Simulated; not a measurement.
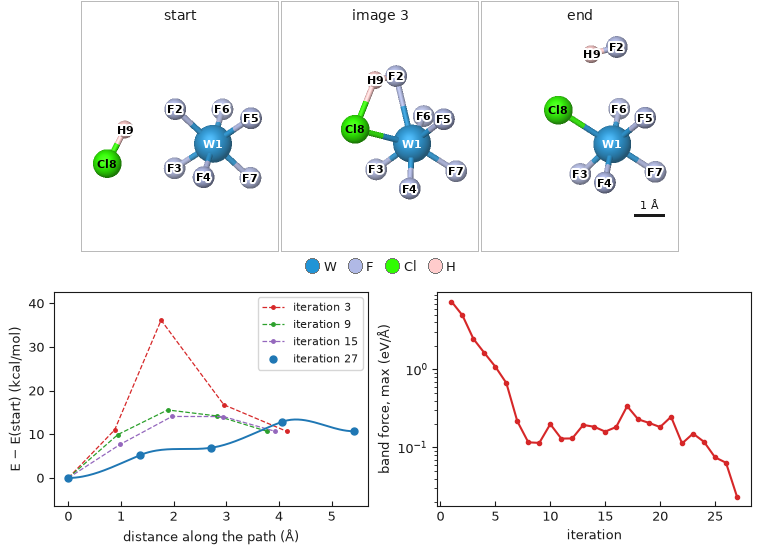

A nudged-elastic-band calculation for WHClF$_{6}$. Images are numbered from 0 (start) to 4 (end). The plot follows the band through its iterations. Style: ball-and-stick. Shown at a tilt.

Method: RKS LDA/def2-SVP.

Input
```yaml
crystal:
  periodic: [false, false, false]
  atoms:
    - { symbol: W, position_ang: [-0.120777, -0.121836, -0.16066] }
    - { symbol: F, position_ang: [0.067328, 0.086047, 1.6773] }
    - { symbol: F, position_ang: [1.707025, -0.138009, -0.333566] }
    - { symbol: F, position_ang: [-0.154165, 1.703925, -0.351373] }
    - { symbol: F, position_ang: [-1.949649, -0.129378, 0.046102] }
    - { symbol: F, position_ang: [-0.11223, -1.948608, 0.063784] }
    - { symbol: F, position_ang: [-0.312321, -0.333069, -1.974278] }
    - { symbol: Cl, position_ang: [2.186245, 2.249494, 1.900667] }
    - { symbol: H, position_ang: [1.330545, 1.383735, 2.369826] }
basis:
  gaussian: { orbitals: def2-SVP }
hamiltonian:
  xc: lda
neb:
  order_check: false
  images: 3
  f_tol: 0.05
  max_iterations: 60
  climbing: false
  final_atoms:
    - { symbol: W, position_ang: [0.31411049, 0.31750555, -0.36458701] }
    - { symbol: F, position_ang: [-0.22944591, -0.19861238, 2.86479923] }
    - { symbol: F, position_ang: [1.85455482, 0.05259366, -1.34287253] }
    - { symbol: F, position_ang: [0.04231371, 1.84342327, -1.36358038] }
    - { symbol: F, position_ang: [-1.26591102, 0.63487978, 0.51339259] }
    - { symbol: F, position_ang: [0.63863629, -1.24999441, 0.53292358] }
    - { symbol: F, position_ang: [-0.62444527, -0.6452319, -1.62564616] }
    - { symbol: Cl, position_ang: [1.4866952, 1.52223177, 1.19830392] }
    - { symbol: H, position_ang: [0.42549268, 0.47550566, 2.82506878] }
  initial_path:
    images:
      - { positions_ang: [[-0.120777, -0.121836, -0.16066], [0.067328, 0.086047, 1.6773], [1.707025, -0.138009, -0.333566], [-0.154165, 1.703925, -0.351373], [-1.949649, -0.129378, 0.046102], [-0.11223, -1.948608, 0.063784], [-0.312321, -0.333069, -1.974278], [2.186245, 2.249494, 1.900667], [1.330545, 1.383735, 2.369826]] }
      - { positions_ang: [[-0.06385839, -0.06503569, -0.073799], [0.05169438, 0.06464896, 1.94466953], [1.77486589, -0.07343743, -0.17832935], [-0.08066036, 1.77259141, -0.19080517], [-1.90311768, -0.06849145, 0.04765935], [-0.05947692, -1.90316829, 0.06007267], [-0.17771017, -0.19229984, -1.9051779], [1.9815656, 2.05080099, 1.34194181], [1.11869866, 1.16669235, 2.19157005]] }
      - { positions_ang: [[-0.00693979, -0.00823538, 0.013062], [0.03606076, 0.04325091, 2.21203906], [1.84270679, -0.00886585, -0.02309269], [-0.00715573, 1.84125783, -0.03023734], [-1.85658636, -0.00760491, 0.0492167], [-0.00672384, -1.85772859, 0.05636135], [-0.04309934, -0.05153067, -1.8360778], [1.77688619, 1.85210797, 0.78321661], [0.90685232, 0.94964969, 2.0133141]] }
      - { positions_ang: [[0.15358535, 0.15463508, -0.17576251], [-0.09669258, -0.07768073, 2.53841915], [1.8486308, 0.0218639, -0.68298261], [0.01757899, 1.84234055, -0.69690886], [-1.56124869, 0.31363744, 0.28130464], [0.31595622, -1.5538615, 0.29464247], [-0.3337723, -0.34838129, -1.73086198], [1.6317907, 1.68716987, 0.99076027], [0.6661725, 0.71257768, 2.41919144]] }
      - { positions_ang: [[0.31411049, 0.31750555, -0.36458701], [-0.22944591, -0.19861238, 2.86479923], [1.85455482, 0.05259366, -1.34287253], [0.04231371, 1.84342327, -1.36358038], [-1.26591102, 0.63487978, 0.51339259], [0.63863629, -1.24999441, 0.53292358], [-0.62444527, -0.6452319, -1.62564616], [1.4866952, 1.52223177, 1.19830392], [0.42549268, 0.47550566, 2.82506878]] }
```

Launched with:
```bash
dft run input.yaml --threads 4 --pin off --max-ram 5120MiB --backend cpu --events-out ev --progress --plain --runs-dir out
```

Judge this run.

The run is converged, with reservations. The band converged in 27 iterations. The largest component of the band force went from 7.4 to 0.023 eV/Å. No image climbed, so unless symmetry puts the highest image on the saddle point, the true maximum along this path can be higher. So few images resolve the path coarsely. The first iteration put the highest image at 131.4 kcal/mol. The highest point, image 3, lies 12.9 kcal/mol above the start and 2.2 kcal/mol above the end; the end is at +10.7 kcal/mol relative to the start.

Time and hardware: a run of the LDA/def2-SVP path search behind this (9 atoms in its input) needed 1.7 min of wall time on 4 threads of Arm Neoverse V1, with a peak memory of 0.23 GiB. The host was shared, so the time is rough. The program was a development build.
